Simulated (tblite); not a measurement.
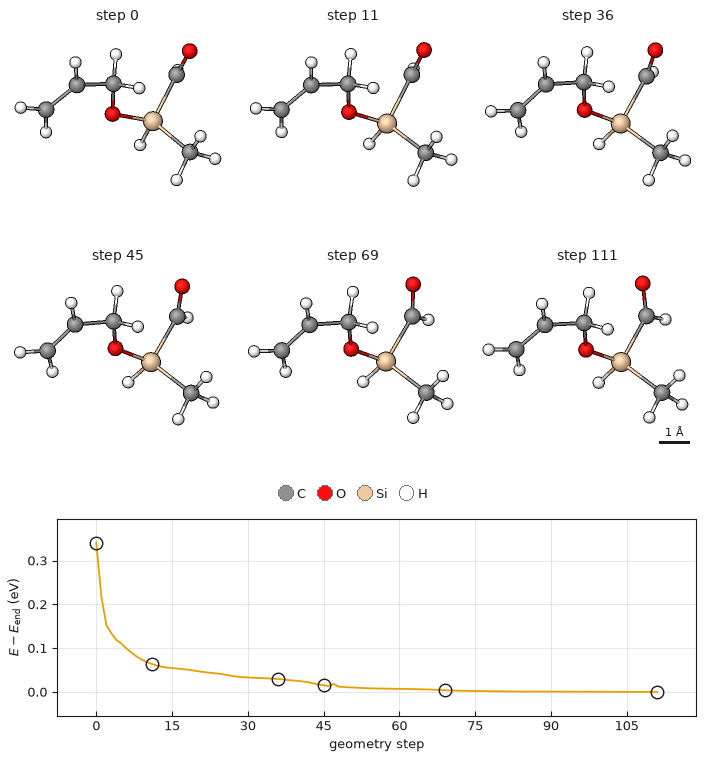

Frames of a relaxation of C$_{5}$H$_{10}$O$_{2}$Si, marked on the history of the run. The picture is a ball-and-stick view, seen at a tilt.

Level of theory: GFN2-xTB geometry optimisation, gas phase in tblite 0.8.0. 

Describe the path.

Answer. The atom that moves furthest after the best rigid fit is an O atom (0.75 Å). Largest moves by element: O 0.75 Å, H 0.69 Å, C 0.20 Å, Si 0.08 Å. Among the contacts that change: O–Si 1.667 → 1.612 Å, C–Si 1.878 → 1.929 Å, H–Si 1.497 → 1.457 Å, C–Si 1.872 → 1.905 Å. Bond angles that change, for instance: C–O–Si 118.1° → 132.6°, C–Si–H 106.3° → 114.6°, O–Si–H 106.2° → 100.4°. Among other motions, groups turn about C–Si by about 50°. Over 111 geometry steps the energy falls by 0.341 eV. From step 0 to 11: an H atom moves most (0.20 Å), energy −0.277 eV. From step 11 to 36: an H atom moves most (0.21 Å), energy −0.034 eV. From step 36 to 45: O and H atoms move most (0.25 Å), energy −0.014 eV. From step 45 to 69: an H atom moves most (0.22 Å), energy −0.011 eV. From step 69 to 111: an O atom moves most (0.19 Å), energy −0.004 eV.

Cost: the GFN2-xTB geometry optimisation behind this (18 atoms in its input) needed 1.3 s of wall time on one thread of Arm Neoverse N1, with a peak memory of 0.18 GiB. The host was shared, so the time is rough.
